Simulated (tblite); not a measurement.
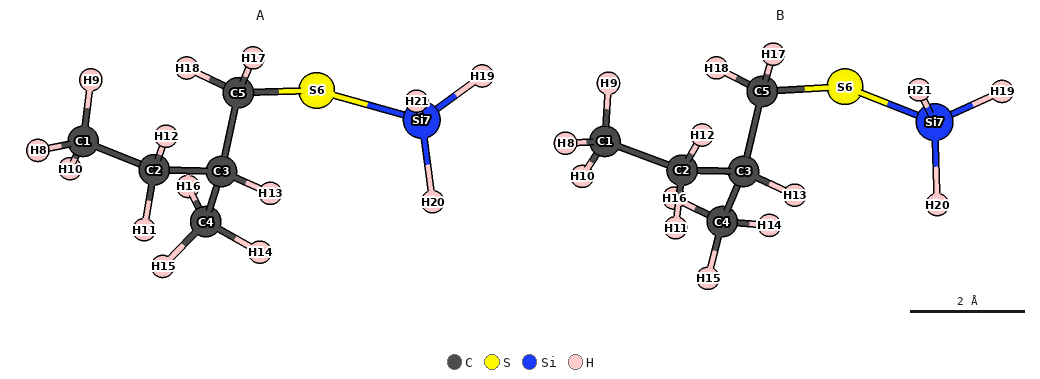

Two geometries of C₅H₁₄SSi, drawn at one scale. One is the start of a relaxation, the other its converged end. The picture is a ball-and-stick view, seen at a tilt.

The calculation used GFN2-xTB geometry optimisation, gas phase (tblite 0.8.0). 

### Which one is relaxed?

Structure B is the relaxed one. The energy falls by 45.4 kJ/mol in 126 geometry steps. H14 moves most after the best rigid fit: 0.81 Å. By element the largest moves are H 0.81 Å, Si 0.31 Å, S 0.19 Å, C 0.17 Å. Some distances before and after: C4–H15 1.127 → 1.087 Å, C1–H8 1.118 → 1.088 Å, C5–S6 1.804 → 1.829 Å, C1–C2 1.500 → 1.524 Å. Among the angles between lasting bonds that change: C5–S6–Si7 112.7° → 102.4°, S6–C5–H18 109.2° → 104.3°, C2–C1–H8 104.8° → 109.6°. Groups turn about C3–C4 by about 35°.

The GFN2-xTB geometry optimisation behind this (21 atoms in its input) took 3.3 s of wall time on one thread of Intel Xeon at 2.5 GHz, with a peak memory of 0.18 GiB. The host was shared, so the time is rough.
